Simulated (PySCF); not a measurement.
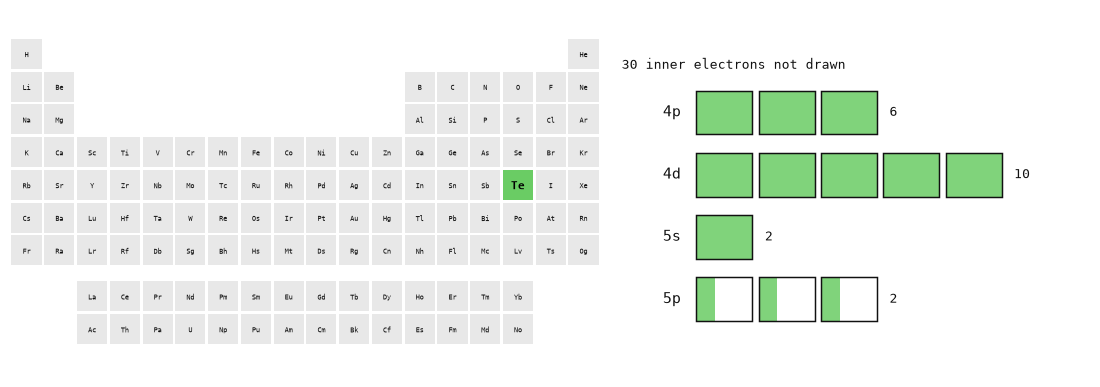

*Left, the place of tellurium in the periodic table; right, the outer shells of the nominal configuration: a box for each of the 2l + 1 orbitals, shaded by the share of the shell that is filled, with the electron count at the right.*

## Te²⁺: atomic calculation

- system: Te²⁺, configuration 1s2 2s2 2p6 3s2 3p6 3d10 4s2 4p6 4d10 5s2 5p2, multiplicity 3.
- method: unrestricted CCSD(T), x2c-SVPall, spin-free X2C-1e, Gaussian nucleus (PySCF)

## Input file
```python
from pyscf import gto, scf, dft, mp, cc
import basis_set_exchange as bse
mol = gto.M(atom="Te 0 0 0", charge=2, spin=2, symmetry="D2h",
            basis=gto.basis.parse(bse.get_basis("x2c-SVPall", elements=["Te"], fmt="nwchem", header=False)),
            nucmod="G")
mf = scf.UHF(mol).sfx2c1e()
mf.irrep_nelec = {'Ag': (9, 9), 'B1g': (2, 2), 'B2g': (2, 2), 'B3g': (2, 2), 'B1u': (4, 3), 'B2u': (4, 3), 'B3u': (3, 3)}
mf.kernel()
mycc = cc.CCSD(mf, frozen=23).run()
mycc.ccsd_t()
```

The script is an equivalent of what the driver set up; the driver computed the properties (radii, ⟨L²⟩, response) afterwards. It also set what the script leaves out: max_cycle = 8, guess = minao. It held the occupations shell by shell, which the script's counts by irreducible representation don't always enforce.

Hardware: 1 thread of Arm Neoverse N1, 77 GiB of memory available, shared host.

The run was one of a batch that the task file lists, launched with:
```bash
OMP_NUM_THREADS=1 python <driver script> TASK.json OUT
```

## Output (extracts)
```
CC2 = 0
CCSD nocc = (np.int64(3), np.int64(1)), nmo = (13, 13)
frozen orbitals [[0, 1, 2, 3, 4, 5, 6, 7, 8, 9, 10, 11, 12, 13, 14, 15, 16, 17, 18, 19, 20, 21, 22], [0, 1, 2, 3, 4, 5, 6, 7, 8, 9, 10, 11, 12, 13, 14, 15, 16, 17, 18, 19, 20, 21, 22]]
max_cycle = 100
direct = 0
conv_tol = 1e-08
conv_tol_normt = 1e-06
diis_space = 8
diis_start_cycle = 0
Init t2, MP2 energy = -0.0338921949003816
Init E_corr(UCCSD) = -0.0338921949010437
cycle = 1  E_corr(UCCSD) = -0.0432696962771249  dE = -0.00937750138  norm(t1,t2) = 0.0428
cycle = 2  E_corr(UCCSD) = -0.0460332324056662  dE = -0.00276353613  norm(t1,t2) = 0.0153394
cycle = 3  E_corr(UCCSD) = -0.047510252256958  dE = -0.00147701985  norm(t1,t2) = 0.0063529
cycle = 4  E_corr(UCCSD) = -0.0475011227495013  dE = 9.12950746e-06  norm(t1,t2) = 0.000963708
cycle = 5  E_corr(UCCSD) = -0.0475086506222619  dE = -7.52787276e-06  norm(t1,t2) = 0.000112617
cycle = 6  E_corr(UCCSD) = -0.0475063345734833  dE = 2.31604878e-06  norm(t1,t2) = 1.5229e-05
cycle = 7  E_corr(UCCSD) = -0.0475070388842842  dE = -7.04310801e-07  norm(t1,t2) = 2.52183e-06
cycle = 8  E_corr(UCCSD) = -0.0475068653079103  dE = 1.73576374e-07  norm(t1,t2) = 5.82977e-07
cycle = 9  E_corr(UCCSD) = -0.0475068804422385  dE = -1.51343282e-08  norm(t1,t2) = 1.27697e-07
cycle = 10  E_corr(UCCSD) = -0.0475068962322553  dE = -1.57900169e-08  norm(t1,t2) = 6.64276e-08
cycle = 11  E_corr(UCCSD) = -0.0475068957179623  dE = 5.14293018e-10  norm(t1,t2) = 1.07285e-08
UCCSD converged
E(UCCSD) = -6789.208596896294  E_corr = -0.0475068957179623
UCCSD(T) correction = -0.000394100232031008
```

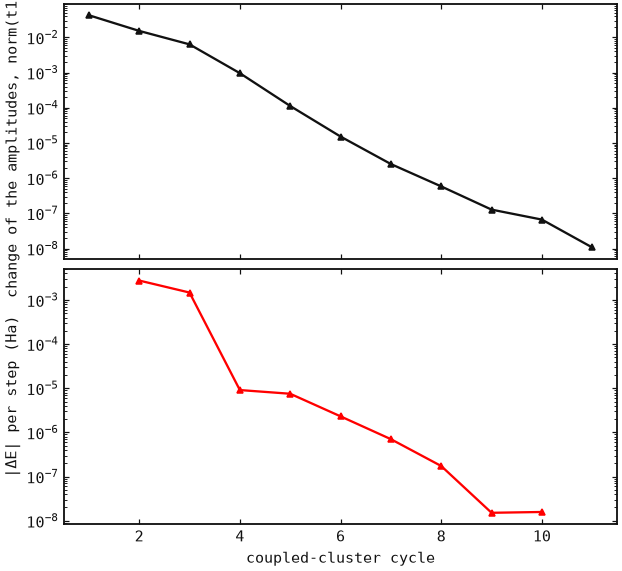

*Convergence: change of the amplitudes, norm(t1,t2) and change of the energy from step to step (the smallest changes aren't drawn) against the coupled-cluster cycle.*

The residual falls at every step. It goes from 0.043 to 1.1×10⁻⁸ in 11 steps.

## What the run reported

| quantity | value |
| --- | --- |
| outcome | converged |
| total energy | −6789.2090 hartree |
| CCSD correlation | −0.047507 hartree |
| (T) correction | −0.000394 hartree |
| CCSD energy | −6789.2086 hartree |
| T1 diagnostic | 0.006 |

## What is odd here

This input holds a deliberate oddity: too few SCF iterations. The program ran to the end. Its numbers are those of this setting; this run alone doesn't show how far the oddity moves them.

Run time: the PySCF run behind this needed 0.17 s (wall time) on one thread of Arm Neoverse N1. The machine was shared with other jobs, which can slow a run. Work shared with other runs, such as the integrals, isn't counted.
